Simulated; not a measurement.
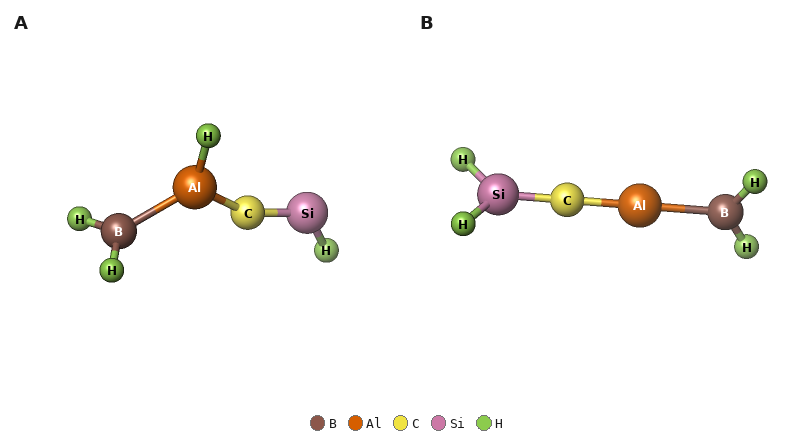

2 stationary structures of one formula. Geometries: PBE0-D4/def2-TZVP. Electronic energies: PBE0-D4/def2-TZVP, without zero-point energy. No frequency run is at hand to confirm each as a minimum. Each is one conformer, not always the lowest.

Which is lowest in energy, and by how much?

Answer. B is lowest; A lies 0.644 eV above it (Cs).

Run times: of two timed runs behind this (PBE0-D4/def2-TZVP), the shorter took 23 s of wall time and the longer 26 s, on 2 threads of Arm Neoverse V2. Shared hosts; development build.
